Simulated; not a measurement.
SnH₄O and related structures: several calculations on one system

### Relaxation

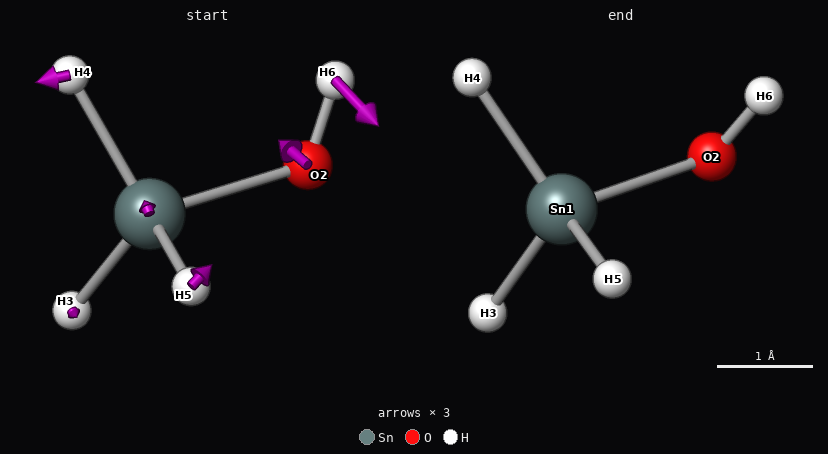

The structure of SnH4O before (left) and after (right) a relaxation, at one scale. The purple arrows give the displacements, 3 times their true length.

A ball-and-stick model, seen from a free direction.

Computed with RKS PBE0-D4/def2-TZVP. Settings: force threshold 0.005 eV/Å; at most 200 steps.

> Describe what moved and what it gained.

The energy falls by 0.011 eV in 9 geometry steps. The largest force component goes from 0.28 to 0.00052 eV/Å. The forces were under the threshold at step 5 (counted from 0), but the run went on from there. The atom that moves furthest after the best rigid fit is H6 (0.27 Å). By element the largest moves are H 0.27 Å, O 0.18 Å, Sn 0.06 Å. Some distances before and after: Sn1–O2 1.984 → 1.970 Å, Sn1–H5 1.703 → 1.709 Å. Among the angles between lasting bonds that change: O2–Sn1–H4 105.7° → 108.5°. Among other motions, groups turn about Sn1–O2 by about 35°.

### Relaxation

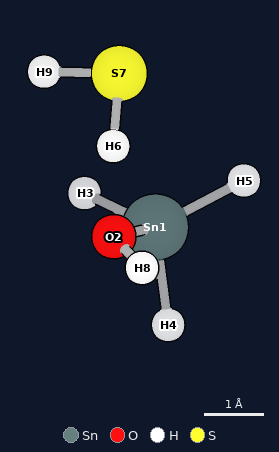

Starting structure of SnH6SO (started from a transition state, displaced along its imaginary mode). A ball-and-stick model, seen from a free direction.

The calculation used RKS PBE0-D4/def2-TZVP.

The input:
```yaml
crystal:
  periodic: [false, false, false]
  atoms:
    - {symbol: Sn, position_ang: [-0.421613, 0.445308, -0.935023]}
    - {symbol: O, position_ang: [0.642216, 0.914318, 0.668940]}
    - {symbol: H, position_ang: [0.419062, -0.689811, -1.904979]}
    - {symbol: H, position_ang: [-0.325751, 1.996347, -1.623915]}
    - {symbol: H, position_ang: [-2.061753, 0.058018, -0.618376]}
    - {symbol: H, position_ang: [0.362209, -0.481207, 1.305117]}
    - {symbol: S, position_ang: [-0.090642, -1.745434, 1.219955]}
    - {symbol: H, position_ang: [0.412154, 1.706286, 1.172008]}
    - {symbol: H, position_ang: [1.064118, -2.203725, 0.716172]}
basis:
  gaussian: {orbitals: def2-TZVP}
hamiltonian: {xc: pbe0, dispersion: d4}
relax: {f_tol: 0.005, max_steps: 200}
```

Command:
```bash
dft run in.yaml --threads 4 --pin off --events-out ev --progress --plain --max-ram 9574MiB
```

> Where does the relaxation end?

After 11 accepted moves (13 points after the start) the energy has fallen by 0.359 eV. The largest force component goes from 1.7 to 0.0049 eV/Å. The line search rejected the trial steps at points 4, 12 of the run, counted from 0. The forces were under the threshold at step 9 (counted from 0), but the run went on from there. The atom that moves furthest after the best rigid fit is S7 (0.47 Å). Largest moves by element: S 0.47 Å, H 0.44 Å, Sn 0.29 Å, O 0.14 Å. Near-neighbour distances that change, for instance: Sn1–S7 3.091 → 3.824 Å, Sn1–H6 2.548 → 3.148 Å, Sn1–H3 1.713 → 1.697 Å, Sn1–H4 1.700 → 1.711 Å. Among the angles between lasting bonds that change: O2–Sn1–H4 94.7° → 105.7°, O2–Sn1–H5 114.7° → 108.0°, Sn1–O2–H8 119.2° → 113.3°. Among other motions, groups turn about Sn1–O2 by about 25°. The run took 28 s on 4 threads of Arm Neoverse V1, on a shared host.

Final geometry:

```xyz
9

Sn   -0.4671    0.7017   -1.0673
O     0.5293    0.9928    0.6235
H     0.4320   -0.4704   -1.9022
H    -0.4747    2.2146   -1.8666
H    -2.0450    0.2016   -0.6689
H     0.3650   -0.8587    1.5372
S    -0.0139   -2.1516    1.4381
H     0.4892    1.8989    0.9362
H     1.1851   -2.5287    0.9699
```

After the run, drawn alike:

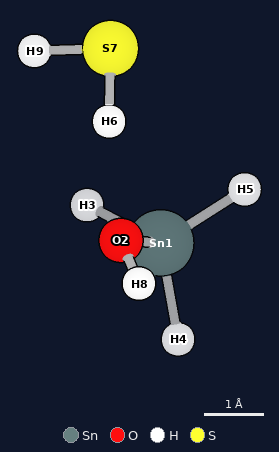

### Reaction

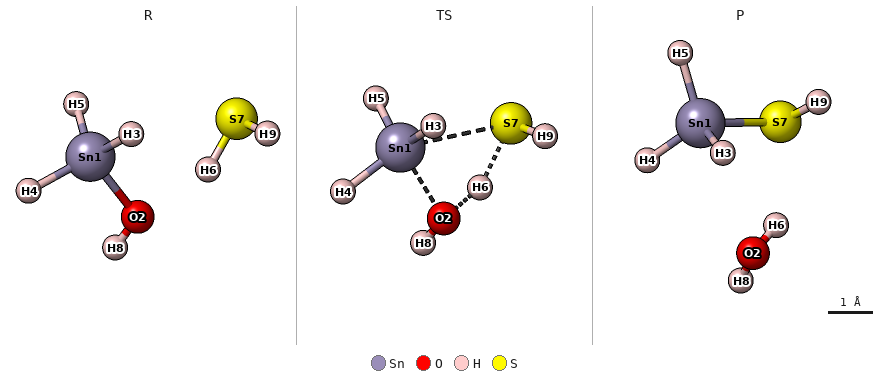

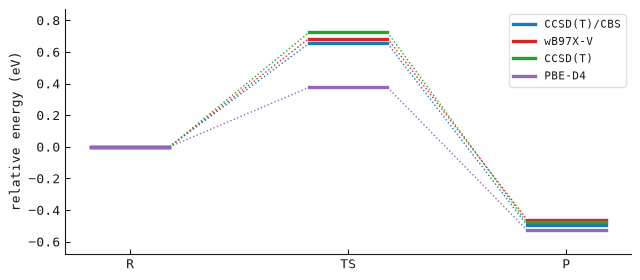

A reaction step of SnH$_{6}$SO, with its energy diagram. Style: ball-and-stick. Shown at a tilt. Dashed sticks mark bonds that form or break.

Stationary points at PBE0-D4/def2-TZVP, single-point energies with CCSD(T)/CBS, wB97X-V, CCSD(T), PBE-D4 (def2-TZVPP where no basis is named). The energies are electronic, without zero-point or thermal terms, and both ends are the minima reached downhill from the saddle, with any fragments still in contact. CCSD(T)/CBS stands for a frozen-core estimate: MP2 correlation extrapolated from def2-TZVPP and def2-QZVPP, CCSD(T) minus MP2 from the smaller set. Elements past krypton carry the basis set's effective core potentials.

**What happens, and what does it cost?**

Counted by bonded pieces, R holds H₂S + SnH₄O and P holds H₂O + SnH₄S. From R over the saddle to P, bonds form: Sn1–S7 (3.82 → 2.95 → 2.43 Å), O2–H6 (2.07 → 1.19 → 0.97 Å). Bonds break: Sn1–O2 (1.98 → 2.11 → 3.28 Å), H6–S7 (1.35 → 1.65 → 2.48 Å). The saddle has one imaginary mode, 756i cm⁻¹. With CCSD(T)/CBS the barrier is 0.65 eV from R and 1.15 eV from P, and P lies 0.49 eV below R.

```
      level  barrier from R (eV)  barrier from P (eV)  P less R (eV)
CCSD(T)/CBS                 0.65                 1.15          −0.49
    wB97X-V                 0.69                 1.15          −0.46
    CCSD(T)                 0.72                 1.20          −0.48
     PBE-D4                 0.38                 0.90          −0.53
```

Against CCSD(T)/CBS, wB97X-V comes closest on the barrier from R (+0.03 eV) and PBE-D4 misses most (−0.28 eV).

### Reaction

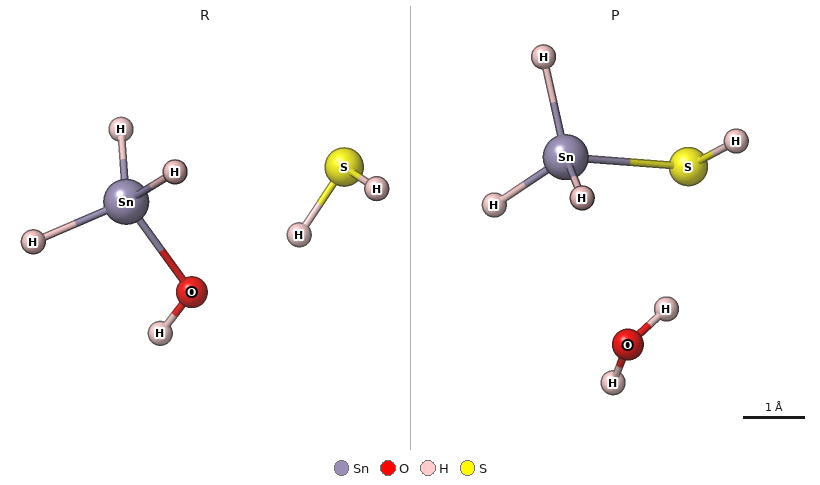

Reactant (R) and product (P) of one elementary step of SnH6SO. Style: ball-and-stick. Shown at a tilt.

Stationary points at PBE0-D4/def2-TZVP, single-point energies with PBE-QIDH (def2-TZVPP where no basis is named). The energies are electronic, without zero-point or thermal terms, and both ends are the minima reached downhill from the saddle, with any fragments still in contact. Elements past krypton carry the basis set's effective core potentials.

### What is the transition state like, and how high is the barrier?

Counted by bonded pieces, R holds H₂S + SnH₄O and P holds H₂O + SnH₄S. From R over the saddle to P, bonds form: S–Sn (3.82 → 2.95 → 2.43 Å), H–O (2.07 → 1.19 → 0.97 Å). Bonds break: O–Sn (1.98 → 2.11 → 3.28 Å), H–S (1.35 → 1.65 → 2.48 Å). The saddle has one imaginary mode, 756i cm⁻¹. With PBE-QIDH the barrier is 0.60 eV from R and 1.15 eV from P, and P lies 0.55 eV below R.

The saddle point in the same view, with dashed sticks for the bonds that form or break:

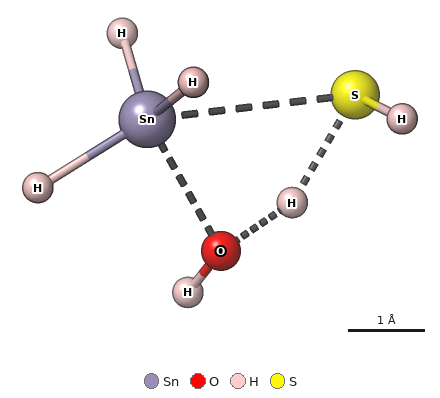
